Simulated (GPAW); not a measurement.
## Bi2Se3 quintuple layer monolayer: work function by functional and basis

Aim: the work function of both faces of Bi2Se3 quintuple layer monolayer, and its spread over functionals and bases. Where a layer proves gapped, the work function hangs on where the smearing puts the Fermi level, and the band edges take its place.

Calculated with GPAW 26.7.0; GPAW, PAW setups; layer in a repeated cell with vacuum, relaxation of atoms and in-plane cell, in the first sound run; inputs show where later runs differ.

### 1. The starting structure

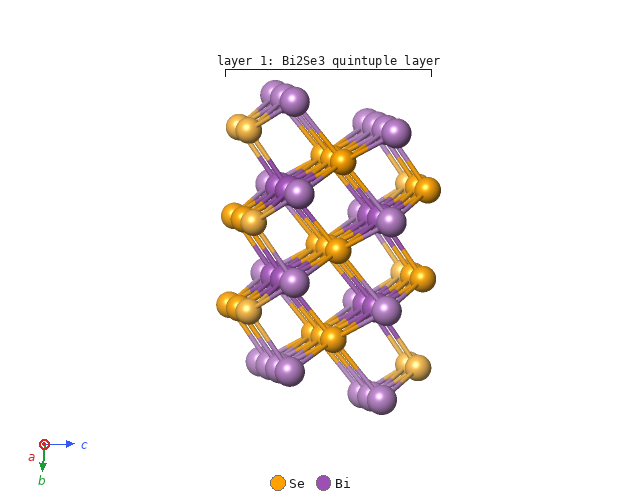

Start, viewed from the side, with the c axis across the page; selenium orange, bismuth purple. 2×2×1 cells are drawn. Some periodic images of atoms are drawn too.

The cell holds 5 atoms: 3 Se and 2 Bi. Its edges and angles: a = 4.190 Å, b = 4.190 Å, c = 23.200 Å, α = 90.0°, β = 90.0°, γ = 120.0°. Vacuum lies along c.

### 2. Relaxing the atoms

Forces are removed first; all later runs use this geometry.

The input, run.py:

```python
import json
import numpy as np
from ase import Atoms
from ase.filters import FrechetCellFilter
from ase.optimize import BFGS
from gpaw import GPAW, PW

slab = Atoms(
    ['Se', 'Bi', 'Se', 'Bi', 'Se'],
    positions=[
        [-0.00000, 2.41910, 8.00000],
        [2.09500, 1.20955, 9.65000],
        [0.00000, 0.00000, 11.60000],
        [-0.00000, 2.41910, 13.55000],
        [2.09500, 1.20955, 15.20000]],
    cell=[[4.19, 0.0, 0.0], [-2.095, 3.62865, 0.0], [0.0, 0.0, 23.2]],
    pbc=[True, True, True])

slab.calc = GPAW(mode=PW(600), xc='PBE', kpts={'size': (9, 9, 1), 'gamma': True},
                 occupations={'name': 'fermi-dirac', 'width': 0.05}, nbands='160%',
                 convergence={'density': 1e-05}, maxiter=200,
                 symmetry={'tolerance': 1e-3}, txt='slab.txt')
result = {}
# The in-plane cell is free; stress needs a cell that repeats along all three vectors
path = []
opt = BFGS(FrechetCellFilter(slab, mask=[1, 1, 0, 0, 0, 1]), maxstep=0.2)
opt.attach(lambda: path.append((slab.get_potential_energy(), slab.positions.tolist(), slab.get_forces().tolist())))
result['relaxed'] = bool(opt.run(fmax=0.02, steps=45))
result['path'] = path
result['cell'] = slab.cell.tolist()
print('in-plane lattice', slab.cell.cellpar().round(4)[[0, 1, 5]])
energy = slab.get_potential_energy()
fermi = slab.calc.get_fermi_level()
v = slab.calc.get_electrostatic_potential().mean((0, 1)) - fermi
n = slab.calc.get_pseudo_density().mean((0, 1))
L = slab.cell[2, 2]
z = np.arange(len(v)) * L / len(v)
low, high = slab.positions[:, 2].min(), slab.positions[:, 2].max()
below, above = np.interp([low - 5.8, high + 5.8], z, v)
slopes = [np.interp(x, z, np.gradient(v, z)) for x in (low - 5.8, high + 5.8)]
eps = np.array([[slab.calc.get_eigenvalues(k, s) for k in range(len(slab.calc.get_ibz_k_points()))]
                for s in range(slab.calc.get_number_of_spins())]) - fermi
top, bottom = eps[eps < 0].max(), eps[eps > 0].min()
dipole = slab.get_dipole_moment()[2]
print(f'energy {energy:.4f} eV, Fermi level {fermi:.4f} eV, dipole {dipole:.5f} e A')
print(f'potential 5.8 A off the faces, from the Fermi level: lower {below:.4f} eV, upper {above:.4f} eV')
print(f'slope of the potential there: lower {slopes[0]:.5f}, upper {slopes[1]:.5f} eV/A')
print(f'nearest levels on the mesh: {top:.4f} and {bottom:.4f} eV')
print('magnetic moment', round(slab.get_magnetic_moment(), 3))
result.update(energy=energy, fermi=fermi, dipole=dipole, below=below, above=above, slopes=slopes, edges=[top, bottom],
              z=z.tolist(), v=v.tolist(), n=n.tolist(), positions=slab.positions.tolist(),
              forces=slab.get_forces(apply_constraint=False).tolist(), moments=slab.get_magnetic_moments().tolist())
json.dump(result, open('result.json', 'w'))
```

Started as:

```sh
> OMP_NUM_THREADS=1 OPENBLAS_NUM_THREADS=1 python run.py
```

Output:

```text
Step          Energy          fmax
BFGS:    0      -21.694929        0.558476
BFGS:    1      -21.711628        0.459832
BFGS:    2      -21.741425        0.097375
BFGS:    3      -21.741752        0.074229
BFGS:    4      -21.742804        0.078968
BFGS:    5      -21.743807        0.077797
BFGS:    6      -21.744448        0.048395
BFGS:    7      -21.744653        0.045131
BFGS:    8      -21.744781        0.049428
BFGS:    9      -21.745033        0.050682
BFGS:   10      -21.745414        0.041413
BFGS:   11      -21.745899        0.035721
BFGS:   12      -21.746074        0.015414
in-plane lattice [  4.1826   4.1826 120.    ]
energy -21.7461 eV, Fermi level -0.9426 eV, dipole 0.00019 e A
potential 5.8 A off the faces, from the Fermi level: lower 5.4857 eV, upper 5.4857 eV
slope of the potential there: lower 0.00001, upper -0.00001 eV/A
nearest levels on the mesh: -0.4965 and 0.3563 eV
magnetic moment 0.0
```

Wall time 7.4 min (1 thread of AMD EPYC 9B45 (Zen 5), shared host); peak memory 0.59 GiB.

Numbers from this step:

- dipole along the normal: 1.93e-4 e·Å
- levels nearest the Fermi level on the mesh: -0.4965, 0.3563 eV from the Fermi level

The electrostatic potential energy of an electron (without an applied field's), less the Fermi level, planar mean oscillates, so the rows of the table below give means over windows of 1.98 Å about each position, cut where the curve ends. Its maxima inside the range that stand out by 2 % of the span (Å: eV): 8.8: -3.99, 10.7: -0.393, 12.5: -0.393, 14.4: -3.99. Its minima: 8.1: -11.4, 9.6: -14.4, 11.6: -11.0, 13.6: -14.4, 15.1: -11.4.

Electrostatic potential energy of an electron (without an applied field's), less the Fermi level, planar mean against z; means over each step:

```tsv
z (Å)	electrostatic potential energy of an electron (without an applied field's), less the Fermi level, planar mean (eV)
0.99	5.49
2.97	5.49
4.95	5.47
6.93	2.29
8.91	-9.14
10.89	-5.41
12.87	-6.49
14.85	-6.34
16.83	4.79
18.81	5.48
20.79	5.49
22.77	5.49
```

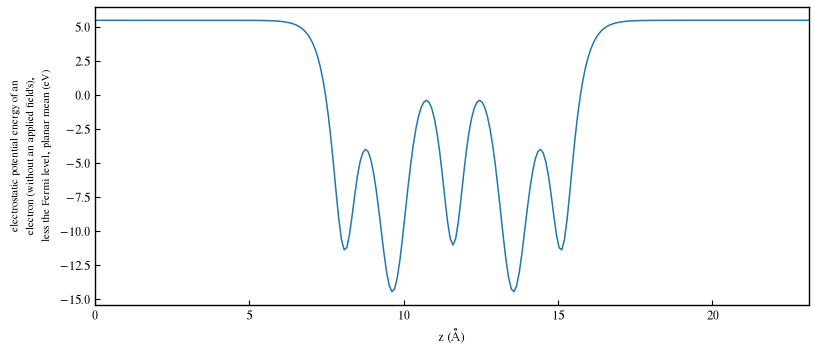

Electrostatic potential energy of an electron (without an applied field's), less the Fermi level, planar mean, plotted against z.

The pseudo valence density, planar mean oscillates, so the rows of the table below give means over windows of 2 Å about each position, cut where the curve ends. Its maxima inside the range that stand out by 2 % of the span (Å: e/Å³): 7.7: 0.248, 9.6: 0.974, 11.2: 0.276, 12.0: 0.276, 13.6: 0.974, 15.5: 0.248. Its minima: 8.1: 0.147, 10.7: 0.203, 11.7: 0.163, 12.5: 0.203, 15.1: 0.147.

The pseudo valence density, planar mean by z; means over each step:

```tsv
z (Å)	pseudo valence density, planar mean (e/Å³)
4	3.3e-5
6	0.0119
8	0.224
10	0.487
12	0.233
14	0.512
16	0.115
18	0.00111
20	3.3e-6
```

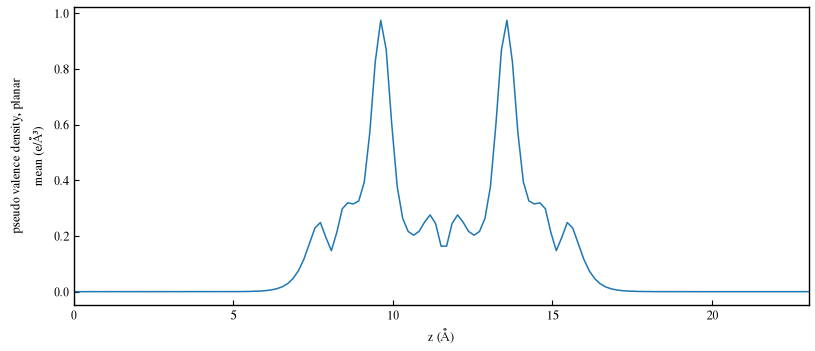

Pseudo valence density, planar mean against z.

The relaxation lowered the energy of the cell by 0.0511 eV (energies extrapolated to zero smearing; the optimiser's log prints free energies). The largest force left on a free atom is 0.015 eV/Å.

### 3. Plane waves, PBE

With the geometry fixed, the planar mean of the potential gives the vacuum level on each side.

This step: GPAW, PAW setups; slab in vacuum (GPAW 26.7.0).

The cell differs from the one that the last finished run ended in (c 23.200 → 23.031 Å).

Changes to run.py since step 2:

```diff
@@ -3,4 +3,2 @@
 from ase import Atoms
-from ase.filters import FrechetCellFilter
-from ase.optimize import BFGS
 from gpaw import GPAW, PW
@@ -10,23 +8,16 @@
     positions=[
-        [-0.00000, 2.41910, 8.00000],
-        [2.09500, 1.20955, 9.65000],
-        [0.00000, 0.00000, 11.60000],
-        [-0.00000, 2.41910, 13.55000],
-        [2.09500, 1.20955, 15.20000]],
-    cell=[[4.19, 0.0, 0.0], [-2.095, 3.62865, 0.0], [0.0, 0.0, 23.2]],
-    pbc=[True, True, True])
+        [0.00000, 2.41480, 8.00000],
+        [2.09128, 1.20740, 9.56124],
+        [0.00000, -0.00000, 11.51539],
+        [0.00000, 2.41480, 13.46953],
+        [2.09128, 1.20740, 15.03077]],
+    cell=[[4.18256, -0.0, 0.0], [-2.09128, 3.62221, 0.0], [0.0, 0.0, 23.0308]],
+    pbc=[True, True, False])
 
-slab.calc = GPAW(mode=PW(600), xc='PBE', kpts={'size': (9, 9, 1), 'gamma': True},
+slab.calc = GPAW(mode=PW(400), xc='PBE', kpts={'size': (9, 9, 1), 'gamma': True},
                  occupations={'name': 'fermi-dirac', 'width': 0.05}, nbands='160%',
                  convergence={'density': 1e-05}, maxiter=200,
+                 poissonsolver={'dipolelayer': 'xy'},
                  symmetry={'tolerance': 1e-3}, txt='slab.txt')
 result = {}
-# The in-plane cell is free; stress needs a cell that repeats along all three vectors
-path = []
-opt = BFGS(FrechetCellFilter(slab, mask=[1, 1, 0, 0, 0, 1]), maxstep=0.2)
-opt.attach(lambda: path.append((slab.get_potential_energy(), slab.positions.tolist(), slab.get_forces().tolist())))
-result['relaxed'] = bool(opt.run(fmax=0.02, steps=45))
-result['path'] = path
-result['cell'] = slab.cell.tolist()
-print('in-plane lattice', slab.cell.cellpar().round(4)[[0, 1, 5]])
 energy = slab.get_potential_energy()
```

Output:

```text
energy -21.6304 eV, Fermi level -0.9093 eV, dipole -0.00040 e A
potential 5.8 A off the faces, from the Fermi level: lower 5.4835 eV, upper 5.4898 eV
slope of the potential there: lower -0.00000, upper 0.00000 eV/A
nearest levels on the mesh: -0.4979 and 0.3577 eV
magnetic moment 0.0
```

The job ended after 19 s (1 thread; peak memory 0.26 GiB).

This step gave:

- dipole along the normal: -4.04e-4 e·Å
- levels nearest the Fermi level on the mesh: -0.4979, 0.3577 eV from the Fermi level
- upper work function: 5.490 eV
- lower work function: 5.483 eV
- upper ionisation energy: 5.988 eV

The electrostatic potential energy of an electron (without an applied field's), less the Fermi level, planar mean oscillates, so the rows of the table below give means over windows of 1.92 Å about each position, cut where the curve ends. Its maxima inside the range that stand out by 2 % of the span (Å: eV): 8.7: -4.07, 10.7: -0.396, 12.4: -0.395, 14.3: -4.07. Its minima: 8.0: -11.4, 9.6: -14.4, 11.5: -11.0, 13.4: -14.4, 15.0: -11.4.

Electrostatic potential energy of an electron (without an applied field's), less the Fermi level, planar mean against z; means over each step:

```tsv
z (Å)	electrostatic potential energy of an electron (without an applied field's), less the Fermi level, planar mean (eV)
0.96	5.48
2.88	5.48
4.80	5.48
6.72	3.24
8.64	-8.56
10.56	-5.71
12.48	-5.73
14.40	-8.52
16.32	3.30
18.24	5.48
20.16	5.49
22.08	5.49
```

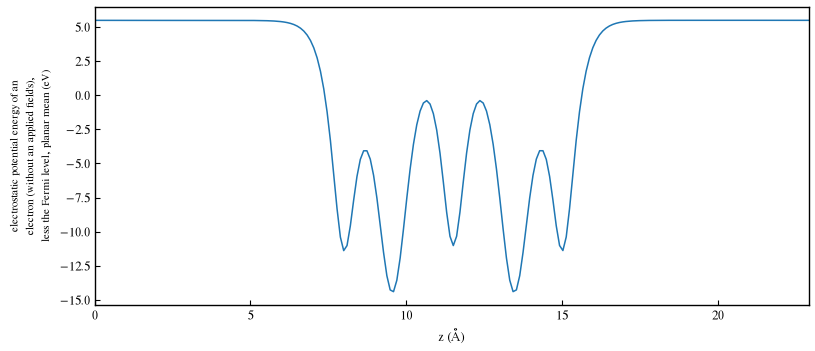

Electrostatic potential energy of an electron (without an applied field's), less the Fermi level, planar mean against z.

The pseudo valence density, planar mean oscillates, so the rows of the table below give means over windows of 2 Å about each position, cut where the curve ends. Its maxima inside the range that stand out by 2 % of the span (Å: e/Å³): 7.7: 0.245, 9.6: 0.968, 11.1: 0.276, 11.9: 0.276, 13.4: 0.968, 15.4: 0.245. Its minima: 7.9: 0.165, 10.7: 0.207, 11.5: 0.147, 12.4: 0.207, 15.1: 0.165.

Table of pseudo valence density, planar mean by z; means over each step:

```tsv
z (Å)	pseudo valence density, planar mean (e/Å³)
4	4.4e-5
6	0.0153
8	0.237
10	0.482
12	0.238
14	0.504
16	0.108
18	9.0e-4
20	2.6e-6
```

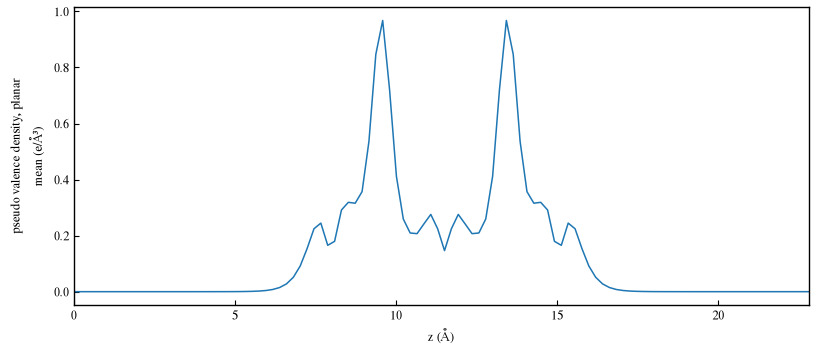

Pseudo valence density, planar mean against z.

The layer is gapped, so the Fermi level lies somewhere inside the gap, set by smearing and numerics, and these work functions are no property of the material; the band edges below the vacuum level are. The potential is flat to 2.9e-6 eV/Å where it is read, so the vacuum is wide enough.

### 4. Self-consistent run: xc = "vdW-DF2"

The same geometry under vdW-DF2, to see how far the functional moves the levels against the vacuum (the van der Waals functionals take revPBE setups).

Changes to run.py since step 3:

```diff
@@ -16,3 +16,3 @@
 
-slab.calc = GPAW(mode=PW(400), xc='PBE', kpts={'size': (9, 9, 1), 'gamma': True},
+slab.calc = GPAW(mode=PW(400), xc='vdW-DF2', kpts={'size': (9, 9, 1), 'gamma': True},
                  occupations={'name': 'fermi-dirac', 'width': 0.05}, nbands='160%',
```

Output:

```text
energy -560.5576 eV, Fermi level -1.0540 eV, dipole -0.00040 e A
potential 5.8 A off the faces, from the Fermi level: lower 5.8102 eV, upper 5.8165 eV
slope of the potential there: lower -0.00006, upper 0.00006 eV/A
nearest levels on the mesh: -0.5170 and 0.3726 eV
magnetic moment 0.0
```

Wall time 26 s (1 thread); peak memory 0.48 GiB.

This step gave:

```
dipole along the normal                    : -4.03e-4 e·Å
levels nearest the Fermi level on the mesh : -0.5170, 0.3726 eV from the Fermi level
upper work function                        : 5.816 eV
lower work function                        : 5.810 eV
upper ionisation energy                    : 6.333 eV
```

The electrostatic potential energy of an electron (without an applied field's), less the Fermi level, planar mean oscillates, so the rows of the table below give means over windows of 2.03 Å about each position, cut where the curve ends. Its maxima inside the range that stand out by 2 % of the span (Å: eV): 8.6: -4.21, 10.7: -0.575, 12.4: -0.574, 14.4: -4.20. Its minima: 8.0: -11.4, 9.6: -14.6, 11.5: -11.1, 13.4: -14.6, 15.0: -11.4.

Electrostatic potential energy of an electron (without an applied field's), less the Fermi level, planar mean against z; means over each step:

```tsv
z (Å)	electrostatic potential energy of an electron (without an applied field's), less the Fermi level, planar mean (eV)
1.01	5.81
3.04	5.81
5.08	5.78
7.11	0.239
9.14	-8.98
11.17	-4.76
13.20	-7.42
15.23	-3.79
17.26	5.62
19.29	5.82
21.32	5.82
```

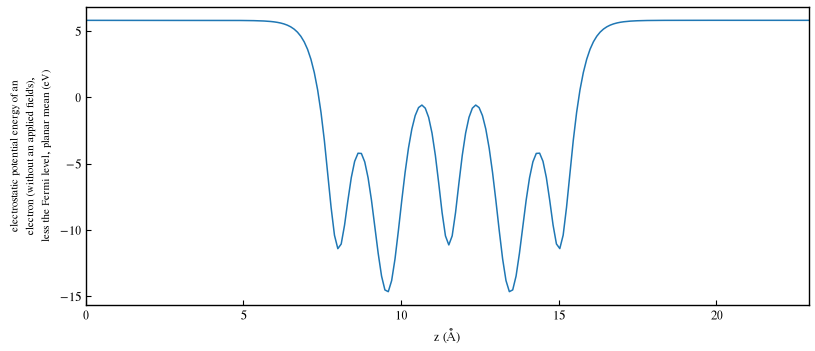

Electrostatic potential energy of an electron (without an applied field's), less the Fermi level, planar mean, plotted against z.

The pseudo valence density, planar mean oscillates, so the rows of the table below give means over windows of 1 Å about each position, cut where the curve ends. Its maxima inside the range that stand out by 2 % of the span (Å: e/Å³): 7.7: 0.245, 9.6: 0.967, 11.1: 0.277, 11.9: 0.277, 13.4: 0.967, 15.4: 0.245. Its minima: 7.9: 0.165, 10.7: 0.207, 11.5: 0.148, 12.4: 0.207, 15.1: 0.165.

Table of pseudo valence density, planar mean by z; means over each step:

```tsv
z (Å)	pseudo valence density, planar mean (e/Å³)
4	2.9e-5
5	4.4e-4
6	0.00759
7	0.101
8	0.228
9	0.497
10	0.519
11	0.228
12	0.227
13	0.498
14	0.515
15	0.230
16	0.108
17	0.00824
18	4.8e-4
19	3.2e-5
```

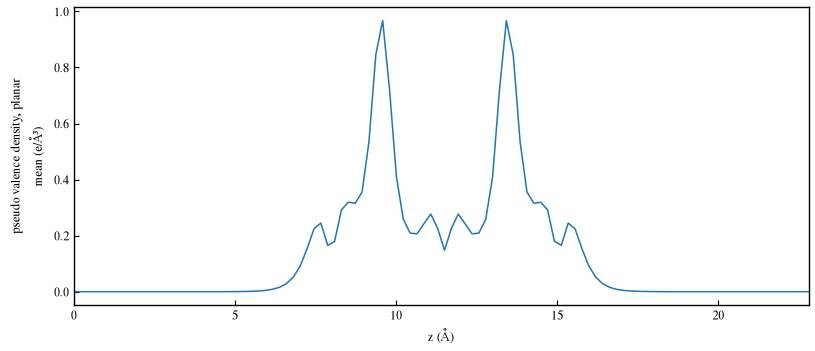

Pseudo valence density, planar mean against z.

Force by atom:

```tsv
atom	x (eV/Å)	y (eV/Å)	z (eV/Å)	size
Se1	0.000	0.000	-0.653	0.653
Bi2	0.000	0.000	0.043	0.043
Se3	0.000	0.000	0.000	0.000
Bi4	0.000	0.000	-0.043	0.043
Se5	0.000	0.000	0.653	0.653
```

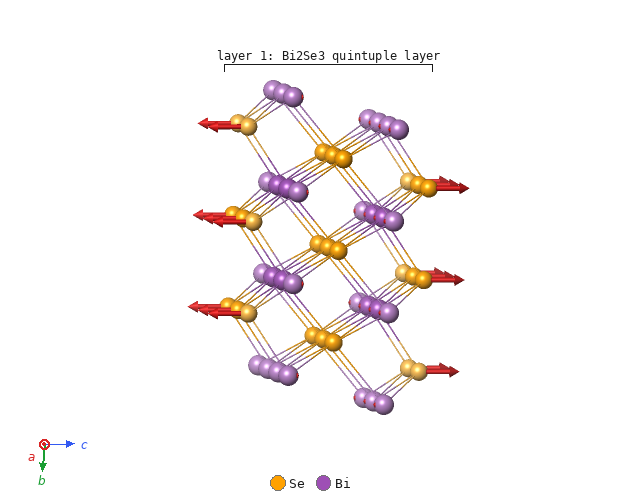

Force as arrows, the longest 0.653 eV/Å. 2×2×1 cells are drawn. Some periodic images of atoms are drawn too.

The highest filled level lies 0.517 eV under the Fermi level, so the ionisation energy from the upper face is 5.816 + 0.517 = 6.333 eV, against 5.988 eV in the base run.

### 5. Self-consistent run: xc = "revPBE"

The same geometry under revPBE, to see how far the functional moves the levels against the vacuum.

Changes to run.py since step 4:

```diff
@@ -16,3 +16,3 @@
 
-slab.calc = GPAW(mode=PW(400), xc='vdW-DF2', kpts={'size': (9, 9, 1), 'gamma': True},
+slab.calc = GPAW(mode=PW(400), xc='revPBE', kpts={'size': (9, 9, 1), 'gamma': True},
                  occupations={'name': 'fermi-dirac', 'width': 0.05}, nbands='160%',
```

Output:

```text
energy -20.2269 eV, Fermi level -0.8007 eV, dipole -0.00040 e A
potential 5.8 A off the faces, from the Fermi level: lower 5.3719 eV, upper 5.3782 eV
slope of the potential there: lower -0.00000, upper 0.00000 eV/A
nearest levels on the mesh: -0.5263 and 0.3864 eV
magnetic moment 0.0
```

Elapsed: 19 s, on 1 thread; peak memory 0.26 GiB.

This step gave:

| Property | Result |
| --- | --- |
| dipole along the normal | -4.05e-4 e·Å |
| levels nearest the Fermi level on the mesh | -0.5263, 0.3864 eV from the Fermi level |
| upper work function | 5.378 eV |
| lower work function | 5.372 eV |
| upper ionisation energy | 5.905 eV |

The electrostatic potential energy of an electron (without an applied field's), less the Fermi level, planar mean oscillates, so the rows of the table below give means over windows of 1.92 Å about each position, cut where the curve ends. Its maxima inside the range that stand out by 2 % of the span (Å: eV): 8.7: -4.18, 10.7: -0.504, 12.4: -0.503, 14.3: -4.17. Its minima: 8.0: -11.5, 9.6: -14.5, 11.5: -11.1, 13.4: -14.5, 15.0: -11.5.

The electrostatic potential energy of an electron (without an applied field's), less the Fermi level, planar mean by z; means over each step:

```tsv
z (Å)	electrostatic potential energy of an electron (without an applied field's), less the Fermi level, planar mean (eV)
0.96	5.37
2.88	5.37
4.80	5.36
6.72	3.14
8.64	-8.66
10.56	-5.82
12.48	-5.84
14.40	-8.62
16.32	3.20
18.24	5.37
20.16	5.38
22.08	5.38
```

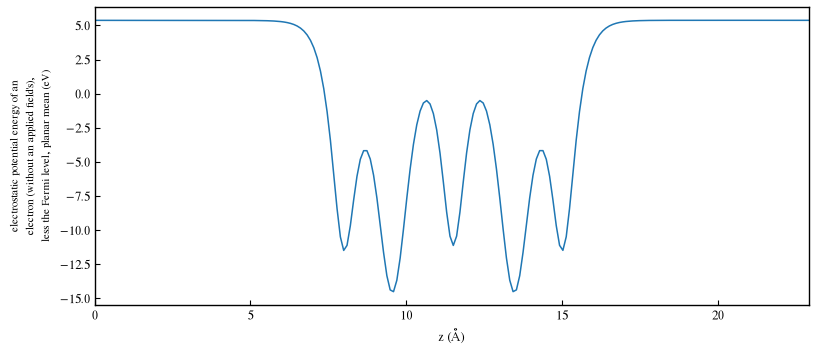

Electrostatic potential energy of an electron (without an applied field's), less the Fermi level, planar mean, plotted against z.

The highest filled level lies 0.526 eV under the Fermi level, so the ionisation energy from the upper face is 5.378 + 0.526 = 5.905 eV, against 5.988 eV in the base run.

(Continued in part 2 of 2.)

[Logs are printed without paths, hosts, clocks, repeated set-up lines and the standing remarks that a program may print on its own settings, such as how far it seeks lower states.]

[Hosts, paths, dates, database ids (printed as entryN), source tags and the programs' standing remarks are cut or masked in the printed files.]
